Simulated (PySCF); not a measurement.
C3H8BrGeN (SMILES [NH2][Ge]1([Br])[CH2]C[CH2]1)

```tsv
atom	x (Å)	y (Å)	z (Å)
N	2.3742	0.3558	-0.2397
Ge	0.7436	0.3571	0.5912
Br	1.2460	1.2867	2.6484
C	-0.6149	-1.1626	0.5353
C	-1.3445	-0.4092	-0.5873
C	-0.8301	1.0367	-0.4726
H	2.4161	-0.0514	-1.1613
H	3.1877	0.0721	0.2877
H	-0.3142	-2.1751	0.2787
H	-1.2059	-1.2028	1.4482
H	-2.4281	-0.4744	-0.4930
H	-1.0648	-0.8247	-1.5560
H	-0.6696	1.5329	-1.4260
H	-1.4961	1.6583	0.1244
```

Geometry: GFN2-xTB.

Level of theory: wB97X-D/def2-SVPD, SCF density, gas phase in PySCF 2.14.0.

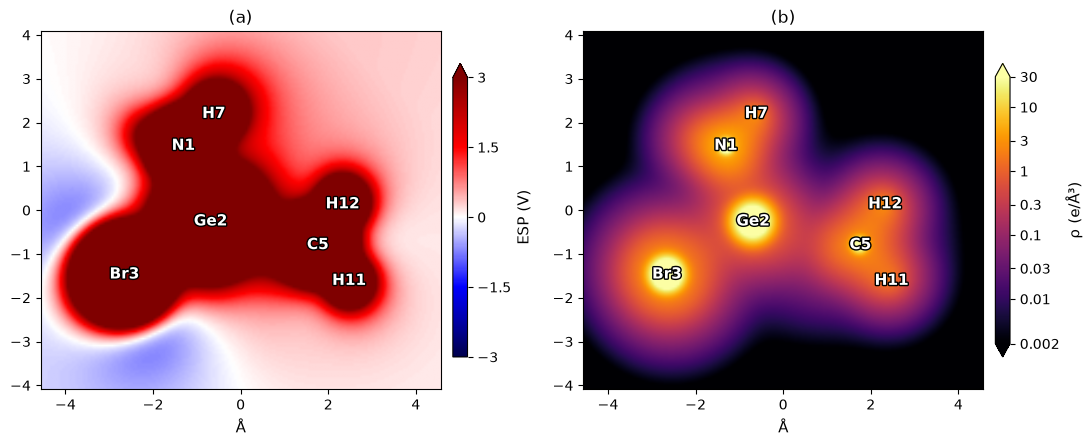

Figure 1. (a) electrostatic potential; (b) total electron density on the plane of atoms N1, Ge2 and Br3.

### What do the fields say about this system?

Atoms in the plane: N, Ge, Br, C and H. Ge–N (1.83 Å): ρ at the midpoint is about 0.98 e/Å³. Ge–Br (2.31 Å): ρ is about 0.66 e/Å³ halfway. N–H (1.01 Å): the density is about 2.8 e/Å³ at the midpoint. C–H (1.09 Å): ρ at the midpoint is about 2 e/Å³. In this plane, outside the dense part of the molecule, the potential is most negative (−0.7 V) near Br3.

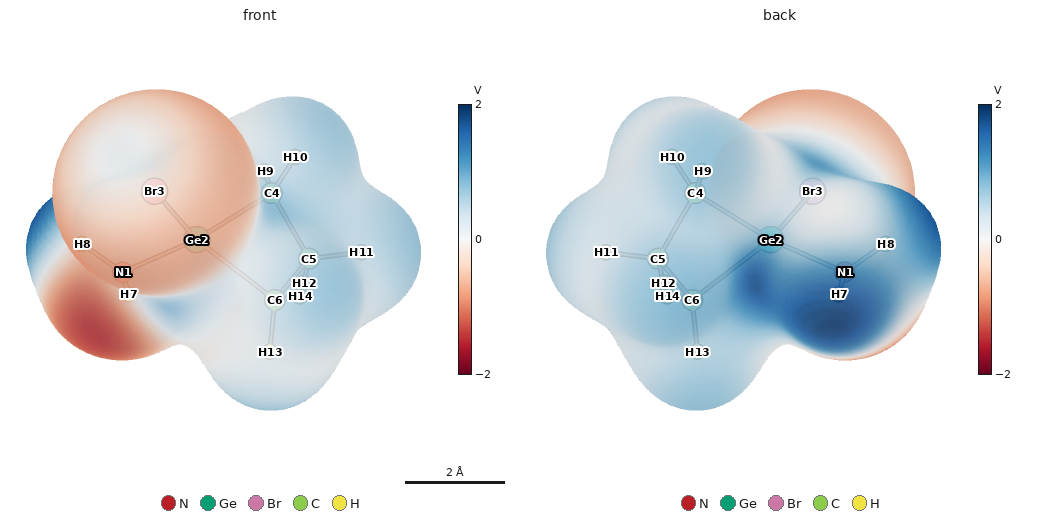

Figure 2. The electrostatic potential painted on the density surface at 0.002 e/bohr³, seen from the front and from behind; red is negative and blue positive.

### Which sites attract a positive test charge, and which a negative one?

A positive charge is drawn to the negative regions and a negative charge to the positive ones. The most negative region (about −1.4 V) lies over N1, the most positive (about +1.8 V) over H7. N1 is a likely acceptor of a hydrogen bond.

### How polar is the molecule by this calculation?

Its dipole moment is 2.84 D.

Cost: the TDDFT wB97X-D/def2-SVPD run behind this (14 atoms in its input) needed 2.7 min of wall time on one thread of Intel Xeon at 2.5 GHz, with a peak memory of 0.95 GiB. The host was shared with other jobs, which can slow a run.
